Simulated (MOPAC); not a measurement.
## Run report: CH2ClNO2Si, saddle-point search

The run: saddle-point search of CH2ClNO2Si. Method and program: PM6, closed shell (MOPAC 23.2.5).

The geometry was optimised with PM6.

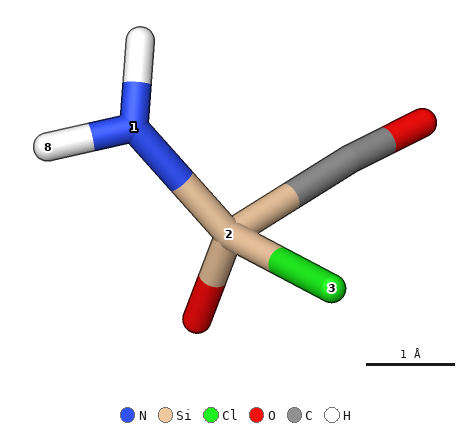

The input geometry (stick view, seen at a tilt; atoms are numbered from 1 in the order of the input). Bond lengths as drawn: Cl–Si 2.00 Å, C–O 1.14 Å, C–Si 1.91 Å, H–N 1.01 to 1.02 Å, N–Si 1.70 Å and O–Si 1.38 Å.

Summary

```tsv
quantity	value
outcome	converged
heat of formation	−150.21 kcal/mol
basis functions	36
largest force	0.001 eV/Å
HOMO	−10.10 eV
LUMO	−1.53 eV
dipole moment	5.45 D
hardware	1 thread of Intel Xeon (Granite Rapids), 192 GiB of memory available, shared host
peak memory	0.11 GiB
```

Notes

MOPAC's energies along a path are heats of formation.

Input file (input.mop)
```
PM6 TS GNORM=0.1 CYCLES=150 THREADS=1 AUX(PRECISION=6)
job CH2ClNO2Si
N[Si]1(Cl)OC1=O
N      0.000000 +1     0.000000 +1     0.000000 +1
Si     1.697390 +1     0.000000 +1     0.000000 +1
Cl     2.533510 +1     1.811520 +1     0.000000 +1
O      2.386340 +1    -0.974840 +1     0.695070 +1
C      2.212910 +1    -0.467690 +1    -1.782970 +1
O      2.609460 +1    -0.788850 +1    -2.801100 +1
H     -0.628870 +1    -0.138870 +1    -0.777310 +1
H     -0.506370 +1    -0.230370 +1     0.854350 +1
```

Command:
```bash
mopac input.mop
```

Output
```
MOPAC v23.2.5
PM6 CALCULATION RESULTS

 *  PM6        - The PM6 Hamiltonian to be used
 *  TS         - USE EF ROUTINE FOR TS SEARCH
 *  THREADS=1  - MULTI-THREADING NOT USED
 *  CYCLES=    - DO A MAXIMUM OF 150 STEPS
 *  GNORM      - EXIT WHEN GRADIENT NORM DROPS BELOW 0.100
 *  AUX        - OUTPUT AUXILIARY INFORMATION
PM6 TS GNORM=0.1 CYCLES=150 THREADS=1 AUX(PRECISION=6)
 job CH2ClNO2Si
 N[Si]1(Cl)OC1=O
   ATOM   CHEMICAL          X               Y               Z
  NUMBER   SYMBOL      (ANGSTROMS)     (ANGSTROMS)     (ANGSTROMS)

     1       N          0.00000000  *   0.00000000  *   0.00000000  *
     2      Si          1.69739000  *   0.00000000  *   0.00000000  *
     3      Cl          2.53351000  *   1.81152000  *   0.00000000  *
     4       O          2.38634000  *  -0.97484000  *   0.69507000  *
     5       C          2.21291000  *  -0.46769000  *  -1.78297000  *
     6       O          2.60946000  *  -0.78885000  *  -2.80110000  *
     7       H         -0.62887000  *  -0.13887000  *  -0.77731000  *
     8       H         -0.50637000  *  -0.23037000  *   0.85435000  *

          CARTESIAN COORDINATES

    NO.       ATOM           X           Y           Z

     1         N          0.0000      0.0000      0.0000
     2        Si          1.6974      0.0000      0.0000
     3        Cl          2.5335      1.8115      0.0000
     4         O          2.3863     -0.9748      0.6951
     5         C          2.2129     -0.4677     -1.7830
     6         O          2.6095     -0.7889     -2.8011
     7         H         -0.6289     -0.1389     -0.7773
     8         H         -0.5064     -0.2304      0.8544

           Empirical Formula: C H2 N O2 Si Cl  =     8 atoms

      MOLECULAR POINT GROUP   :   C1

      RHF CALCULATION, NO. OF DOUBLY OCCUPIED LEVELS = 17

          Transition state refinement using EF

          HESSIAN CALCULATED NUMERICALLY

 CYCLE:     1 TIME:   0.062 TIME LEFT:  2.00D  GRAD.:     8.284 HEAT: -150.5707
 CYCLE:     2 TIME:   0.000 TIME LEFT:  2.00D  GRAD.:     4.849 HEAT: -150.4557
 CYCLE:     3 TIME:   0.008 TIME LEFT:  2.00D  GRAD.:    15.394 HEAT: -150.0387
 CYCLE:     4 TIME:   0.000 TIME LEFT:  2.00D  GRAD.:     8.935 HEAT: -150.1935
 CYCLE:     5 TIME:   0.008 TIME LEFT:  2.00D  GRAD.:     5.392 HEAT: -150.2007
 CYCLE:     6 TIME:   0.000 TIME LEFT:  2.00D  GRAD.:     2.544 HEAT: -150.2173
 CYCLE:     7 TIME:   0.000 TIME LEFT:  2.00D  GRAD.:     1.056 HEAT: -150.2152
 CYCLE:     8 TIME:   0.008 TIME LEFT:  2.00D  GRAD.:     0.420 HEAT: -150.2148
 CYCLE:     9 TIME:   0.000 TIME LEFT:  2.00D  GRAD.:     0.516 HEAT: -150.2147
 CYCLE:    10 TIME:   0.000 TIME LEFT:  2.00D  GRAD.:     0.202 HEAT: -150.2145
 CYCLE:    11 TIME:   0.008 TIME LEFT:  2.00D  GRAD.:     2.593 HEAT: -150.2069
 CYCLE:    12 TIME:   0.000 TIME LEFT:  2.00D  GRAD.:     0.272 HEAT: -150.2149
 CYCLE:    13 TIME:   0.008 TIME LEFT:  2.00D  GRAD.:     0.046 HEAT: -150.2149

     GRADIENT =  0.04603 IS LESS THAN CUTOFF =  0.10000

 -------------------------------------------------------------------------------
 PM6 TS GNORM=0.1 CYCLES=150 THREADS=1 AUX(PRECISION=6)
 job CH2ClNO2Si
 N[Si]1(Cl)OC1=O

     GEOMETRY OPTIMISED USING EIGENVECTOR FOLLOWING (TS).
     SCF FIELD WAS ACHIEVED

                              PM6 CALCULATION

          FINAL HEAT OF FORMATION =       -150.21489 KCAL/MOL =    -628.49909 KJ/MOL

          COSMO AREA              =        129.97 SQUARE ANGSTROMS
          COSMO VOLUME            =        119.65 CUBIC ANGSTROMS

          GRADIENT NORM           =          0.04603          =       0.01627 PER ATOM
          IONIZATION POTENTIAL    =         10.103770 EV
          HOMO LUMO ENERGIES (EV) =        -10.104 -1.531
          NO. OF FILLED LEVELS    =         17
          MOLECULAR WEIGHT        =        123.5708         POINT GROUP:  C1

          MOLECULAR DIMENSIONS (Angstroms)

            Atom       Atom       Distance
            H     8    O     6     4.88201
            H     7   Cl     3     3.69805
            H     7    O     4     2.44256

          SCF CALCULATIONS        =         40

          WALL-CLOCK TIME         =      0.102 SECONDS
          COMPUTATION TIME        =      0.099 SECONDS

   ATOM   CHEMICAL          X               Y               Z
  NUMBER   SYMBOL      (ANGSTROMS)     (ANGSTROMS)     (ANGSTROMS)

     1       N          0.00407456  *   0.00364345  *  -0.02190295  *
     2      Si          1.70337537  *  -0.02719699  *   0.00419718  *
     3      Cl          2.52480517  *   1.79755325  *   0.00157669  *
     4       O          2.39428981  *  -0.97272996  *   0.72636210  *
     5       C          2.21310742  *  -0.47463937  *  -1.78828422  *
     6       O          2.60258358  *  -0.74958835  *  -2.82233366  *
     7       H         -0.61938741  *  -0.31446971  *  -0.74926230  *
     8       H         -0.51596829  *   0.01720480  *   0.85471645  *

                             CARTESIAN COORDINATES

   1    N        0.004074557     0.003643447    -0.021902952
   2   Si        1.703375370    -0.027196990     0.004197178
   3   Cl        2.524805174     1.797553246     0.001576690
   4    O        2.394289807    -0.972729957     0.726362097
   5    C        2.213107416    -0.474639369    -1.788284222
   6    O        2.602583576    -0.749588349    -2.822333665
   7    H       -0.619387413    -0.314469713    -0.749262298
   8    H       -0.515968289     0.017204797     0.854716446

           Empirical Formula: C H2 N O2 Si Cl  =     8 atoms

      MOLECULAR POINT GROUP   :   C1

                  EIGENVALUES
 -36.62892 -30.78630 -29.52288 -25.80061 -23.40174 -17.84054 -17.75579 -17.59542
 -17.05704 -14.98090 -13.97465 -13.63159 -13.06090 -11.77134 -11.71079 -11.51332
 -10.10377  -1.53106  -1.35580  -0.07725   0.64856   1.11217   1.46733   2.03817
   2.97460   3.11388   3.34994   3.47957   5.97215   6.51219   7.10911  89.12555
  89.15745  89.29860  89.47558  89.49698

              NET ATOMIC CHARGES AND DIPOLE CONTRIBUTIONS

  ATOM NO.   TYPE          CHARGE      No. of ELECS.   s-Pop       p-Pop       d-Pop
    1          N          -0.562409        5.5624     1.48812     4.07429
    2         Si           0.211353        3.7886     0.84269     1.30755     1.63841
    3         Cl          -0.144981        7.1450     1.99107     5.15108     0.00283
    4          O          -0.391369        6.3914     1.68782     4.70355
    5          C           0.544466        3.4555     1.43245     2.02309
    6          O          -0.155874        6.1559     1.82270     4.33317
    7          H           0.243102        0.7569     0.75690
    8          H           0.255713        0.7443     0.74429
 DIPOLE           X         Y         Z       TOTAL
 POINT-CHG.    -2.059    -0.487    -3.692     4.255
 HYBRID        -0.634    -0.097    -1.014     1.200
 SUM           -2.693    -0.583    -4.706     5.453

          ATOMIC ORBITAL ELECTRON POPULATIONS

     Atom    s        px        py        pz      x^2-y^2     xz        z^2       yz        xy
    1  N   1.48812   1.25146   1.64102   1.18180
    2 Si   0.84269   0.45937   0.47057   0.37760   0.42574   0.18147   0.38411   0.25213   0.39495
    3 Cl   1.99107   1.82441   1.49031   1.83636   0.00095   0.00007   0.00043   0.00062   0.00075
    4  O   1.68782   1.55928   1.58765   1.55661
    5  C   1.43245   0.59338   0.56505   0.86465
    6  O   1.82270   1.45991   1.47304   1.40022
    7  H   0.75690
    8  H   0.74429

 *                    *
 * JOB ENDED NORMALLY *
 *                    *

 TOTAL JOB TIME:             0.10 SECONDS

 == MOPAC DONE ==
```

Trajectory as extended XYZ (Å, eV, eV/Å), 13 frames, from step=0 to step=12
```
8
Properties=species:S:1:pos:R:3:forces:R:3 step=0 energy=-6.52936
N     0.0000    0.0000    0.0000   -0.0102  -0.2181   0.0855
Si    1.6974    0.0000    0.0000    0.0069  -0.0293  -0.1516
Cl    2.5335    1.8115    0.0000    0.0036   0.0053   0.0016
O     2.3863   -0.9748    0.6951   -0.0050   0.0659   0.1155
C     2.2129   -0.4677   -1.7830    0.0000  -0.0091  -0.0117
O     2.6095   -0.7889   -2.8011   -0.0011   0.0079  -0.0076
H    -0.6289   -0.1389   -0.7773    0.0034   0.1757  -0.0345
H    -0.5064   -0.2304    0.8554    0.0023   0.0016   0.0029
8
Properties=species:S:1:pos:R:3:forces:R:3 step=1 energy=-6.52438
N     0.0019   -0.0090   -0.0070   -0.0349  -0.0795   0.0704
Si    1.6994   -0.0083   -0.0038   -0.0034  -0.0165  -0.0066
Cl    2.5347    1.8068    0.0060   -0.0223  -0.0045  -0.0267
O     2.3876   -0.9643    0.7139    0.0053   0.0290   0.0448
C     2.2121   -0.4709   -1.7887    0.0143  -0.0223  -0.0115
O     2.6031   -0.7782   -2.8130    0.0008   0.0068  -0.0084
H    -0.6215   -0.1867   -0.7825   -0.0003   0.1159   0.0343
H    -0.5154   -0.1504    0.8628    0.0405  -0.0289  -0.0962
8
Properties=species:S:1:pos:R:3:forces:R:3 step=2 energy=-6.50629
N     0.0028    0.0045   -0.0217   -0.2165  -0.1317  -0.0251
Si    1.7039   -0.0247    0.0054   -0.0504   0.0163   0.0000
Cl    2.5288    1.7987    0.0029   -0.0093  -0.0056  -0.0065
O     2.3946   -0.9699    0.7291   -0.0134  -0.0020  -0.0054
C     2.2115   -0.4741   -1.7885    0.0226  -0.0163  -0.0465
O     2.5973   -0.7525   -2.8236   -0.0213   0.0194   0.0638
H    -0.6076   -0.3164   -0.7804    0.1654   0.1445   0.4008
H    -0.5239   -0.0059    0.8659    0.1228  -0.0246  -0.3811
8
Properties=species:S:1:pos:R:3:forces:R:3 step=3 energy=-6.51301
N     0.0070    0.0079   -0.0351   -0.1493  -0.0670   0.0148
Si    1.7077   -0.0300    0.0087   -0.0201   0.0128   0.0023
Cl    2.5238    1.7976    0.0063    0.0027  -0.0009   0.0086
O     2.3982   -0.9745    0.7314   -0.0140  -0.0065  -0.0205
C     2.2108   -0.4748   -1.7872    0.0021   0.0032   0.0043
O     2.5913   -0.7458   -2.8256    0.0013   0.0034   0.0040
H    -0.6062   -0.3726   -0.7529    0.0944   0.0604   0.2193
H    -0.5199    0.0665    0.8456    0.0829  -0.0053  -0.2328
8
Properties=species:S:1:pos:R:3:forces:R:3 step=4 energy=-6.51332
N     0.0068    0.0018   -0.0223   -0.0086   0.0382   0.1360
Si    1.7049   -0.0318    0.0057   -0.0046  -0.0034   0.0158
Cl    2.5229    1.7940   -0.0052    0.0149   0.0094  -0.0006
O     2.3928   -0.9715    0.7393   -0.0006   0.0064  -0.0173
C     2.2157   -0.4776   -1.7870    0.0288  -0.0162  -0.0795
O     2.6006   -0.7396   -2.8270   -0.0263   0.0101   0.0850
H    -0.6183   -0.2928   -0.7522   -0.0586  -0.0309  -0.0920
H    -0.5187    0.0136    0.8541    0.0549  -0.0137  -0.0473
8
Properties=species:S:1:pos:R:3:forces:R:3 step=5 energy=-6.51404
N     0.0048    0.0063   -0.0257   -0.0017  -0.0260  -0.0566
Si    1.7045   -0.0278    0.0051    0.0048  -0.0007  -0.0020
Cl    2.5243    1.7976    0.0030    0.0033   0.0023   0.0045
O     2.3942   -0.9740    0.7269   -0.0003  -0.0008  -0.0058
C     2.2130   -0.4745   -1.7881   -0.0174   0.0126   0.0417
O     2.6002   -0.7485   -2.8228    0.0166  -0.0101  -0.0429
H    -0.6180   -0.3367   -0.7441    0.0230   0.0039   0.0204
H    -0.5132    0.0324    0.8501   -0.0282   0.0187   0.0407
8
Properties=species:S:1:pos:R:3:forces:R:3 step=6 energy=-6.51395
N     0.0039    0.0045   -0.0221   -0.0028  -0.0027  -0.0024
Si    1.7033   -0.0276    0.0042    0.0006   0.0018  -0.0010
Cl    2.5245    1.7974    0.0016    0.0002  -0.0004   0.0014
O     2.3942   -0.9733    0.7257    0.0003  -0.0016  -0.0002
C     2.2132   -0.4745   -1.7885   -0.0113   0.0075   0.0286
O     2.6033   -0.7491   -2.8220    0.0100  -0.0068  -0.0292
H    -0.6200   -0.3201   -0.7466    0.0038  -0.0008   0.0059
H    -0.5151    0.0226    0.8552   -0.0008   0.0031  -0.0032
8
Properties=species:S:1:pos:R:3:forces:R:3 step=7 energy=-6.51393
N     0.0039    0.0041   -0.0219    0.0017  -0.0047  -0.0106
Si    1.7033   -0.0275    0.0044    0.0002   0.0002  -0.0007
Cl    2.5249    1.7972    0.0009    0.0005   0.0000   0.0009
O     2.3940   -0.9730    0.7268   -0.0001  -0.0002  -0.0007
C     2.2132   -0.4747   -1.7881    0.0015   0.0000  -0.0057
O     2.6028   -0.7485   -2.8224   -0.0023   0.0007   0.0054
H    -0.6194   -0.3169   -0.7484    0.0039   0.0017   0.0045
H    -0.5157    0.0186    0.8546   -0.0053   0.0022   0.0070
8
Properties=species:S:1:pos:R:3:forces:R:3 step=8 energy=-6.51392
N     0.0045    0.0032   -0.0231    0.0000   0.0061   0.0136
Si    1.7038   -0.0272    0.0046   -0.0003   0.0003   0.0003
Cl    2.5249    1.7978    0.0022   -0.0002  -0.0004   0.0001
O     2.3948   -0.9725    0.7269   -0.0001  -0.0007  -0.0006
C     2.2129   -0.4746   -1.7881   -0.0019   0.0009   0.0064
O     2.6011   -0.7498   -2.8225    0.0027  -0.0011  -0.0068
H    -0.6180   -0.3155   -0.7506   -0.0061  -0.0042  -0.0054
H    -0.5168    0.0185    0.8531    0.0058  -0.0008  -0.0076
8
Properties=species:S:1:pos:R:3:forces:R:3 step=9 energy=-6.51392
N     0.0051    0.0034   -0.0244    0.0014   0.0017   0.0028
Si    1.7045   -0.0268    0.0047   -0.0006   0.0007  -0.0004
Cl    2.5246    1.7984    0.0037    0.0005  -0.0006  -0.0003
O     2.3955   -0.9724    0.7268   -0.0012  -0.0008  -0.0006
C     2.2126   -0.4748   -1.7881   -0.0011   0.0011   0.0038
O     2.5992   -0.7511   -2.8228    0.0027  -0.0003  -0.0044
H    -0.6164   -0.3169   -0.7523   -0.0028  -0.0025  -0.0006
H    -0.5170    0.0188    0.8510    0.0012   0.0006  -0.0003
8
Properties=species:S:1:pos:R:3:forces:R:3 step=10 energy=-6.51359
N    -0.0009    0.0030   -0.0105   -0.0086   0.0291   0.0754
Si    1.6976   -0.0306    0.0026    0.0009  -0.0017   0.0048
Cl    2.5266    1.7921   -0.0114   -0.0045   0.0013   0.0051
O     2.3882   -0.9746    0.7265    0.0083   0.0007  -0.0003
C     2.2151   -0.4731   -1.7889    0.0004  -0.0045   0.0034
O     2.6194   -0.7381   -2.8199   -0.0083  -0.0033  -0.0019
H    -0.6327   -0.3058   -0.7324   -0.0211  -0.0114  -0.0320
H    -0.5140    0.0180    0.8731    0.0330  -0.0102  -0.0545
8
Properties=species:S:1:pos:R:3:forces:R:3 step=11 energy=-6.51394
N     0.0040    0.0041   -0.0218    0.0002  -0.0029  -0.0063
Si    1.7034   -0.0273    0.0041    0.0003   0.0004  -0.0001
Cl    2.5246    1.7975    0.0017    0.0006   0.0000   0.0003
O     2.3944   -0.9730    0.7260   -0.0003  -0.0002  -0.0001
C     2.2132   -0.4747   -1.7883   -0.0023   0.0015   0.0043
O     2.6029   -0.7496   -2.8223    0.0014  -0.0010  -0.0048
H    -0.6196   -0.3157   -0.7485    0.0025   0.0010   0.0029
H    -0.5157    0.0184    0.8548   -0.0025   0.0012   0.0038
8
Properties=species:S:1:pos:R:3:forces:R:3 step=12 energy=-6.51393
N     0.0041    0.0036   -0.0219   -0.0007   0.0007   0.0011
Si    1.7034   -0.0272    0.0042    0.0002  -0.0003   0.0000
Cl    2.5248    1.7976    0.0016    0.0001  -0.0001   0.0000
O     2.3943   -0.9727    0.7264    0.0002  -0.0001  -0.0002
C     2.2131   -0.4746   -1.7883    0.0000  -0.0001  -0.0002
O     2.6026   -0.7496   -2.8223   -0.0004   0.0002   0.0000
H    -0.6194   -0.3145   -0.7493    0.0000   0.0000   0.0001
H    -0.5160    0.0172    0.8547    0.0006  -0.0002  -0.0009
```

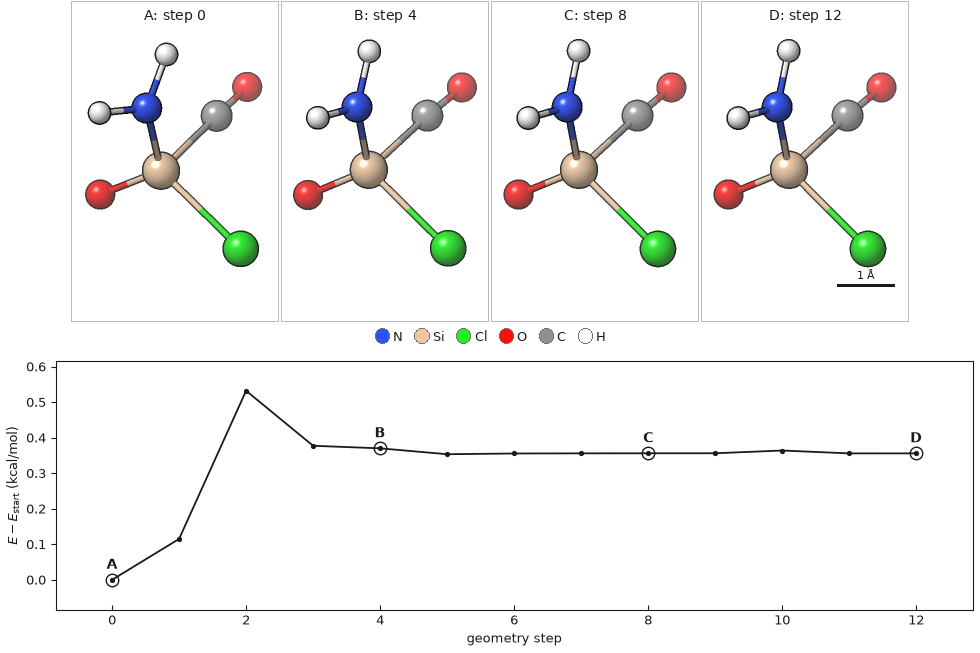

Frames of the saddle-point search (ball-and-stick view, seen at a tilt) above the curves, on which the letters mark them (steps are counted from 0).

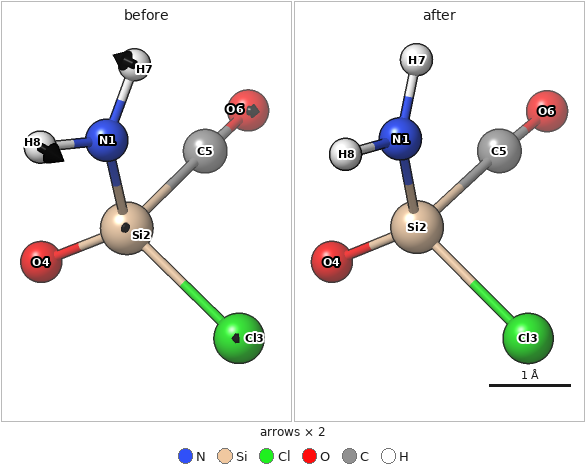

Before (left) and after (right) the saddle-point search, at one scale (ball-and-stick view, seen at a tilt). The black arrows give the displacements, magnified 2 times. H8 moves most after the best rigid fit: 0.22 Å. Largest moves by element: H 0.22 Å, O 0.08 Å, Cl 0.05 Å, Si 0.05 Å, N 0.03 Å, C 0.02 Å. Distances before and after: Si2–Cl3 1.995 → 2.001 Å, Si2–O4 1.381 → 1.376 Å. Among the angles that change: O4–Si2–C5 99.3° → 101.4°. Over 12 geometry steps the energy rises by 0.36 kcal/mol. The largest force component goes from 0.22 to 0.0011 eV/Å. (Atoms are counted from 1 in the order of the input.)

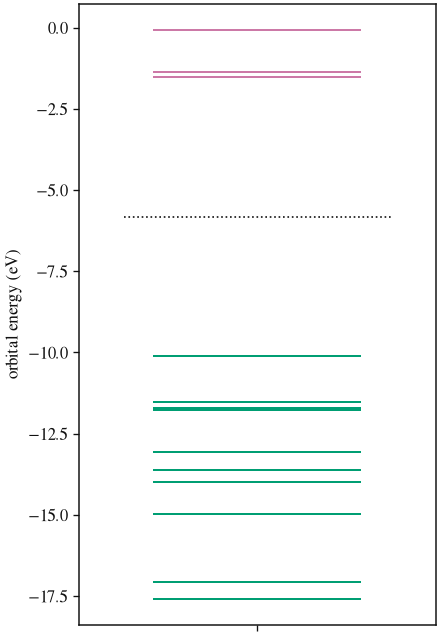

Orbital energies near the frontier; the dotted line parts filled from empty levels, and levels within 0.02 eV of each other stand side by side. Highest filled −10.10 eV, lowest empty −1.53 eV, 8.57 eV apart.
